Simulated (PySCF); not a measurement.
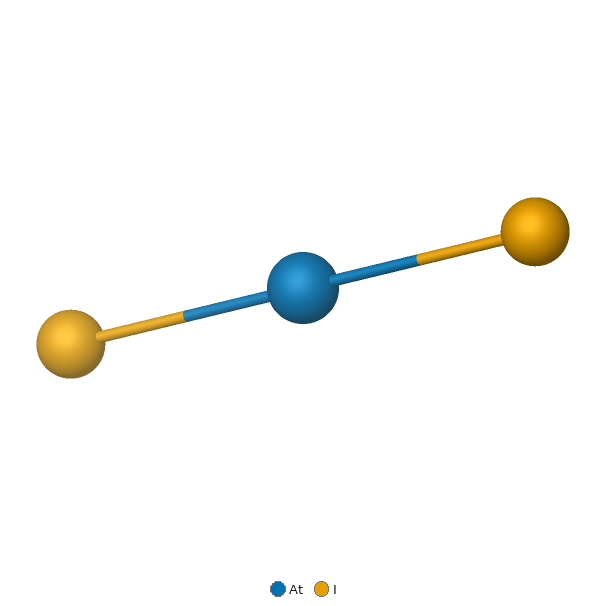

The species has charge −1 and is a spin singlet. The computed structure is the end point of a B3LYP/def2-SVPD with core potentials optimisation. Properties computed with RKS-based B3LYP, At def2-SVPD with ECP60, I def2-SVPD with ECP28; scalar-relativistic core potentials; density fitting (PySCF 2.14.0).

Computed properties:

The species is AtI₂⁻.
- HOMO energy (Kohn–Sham orbital): −2.61 eV
- mean static polarisability: 182.3 bohr³
- harmonic zero-point energy: 1.9 kJ/mol

Cost: the PySCF run behind this (3 atoms in its input) took 16 s (wall time) on 2 threads of Intel Xeon 6975P-C (Granite Rapids). The host was shared with other jobs.
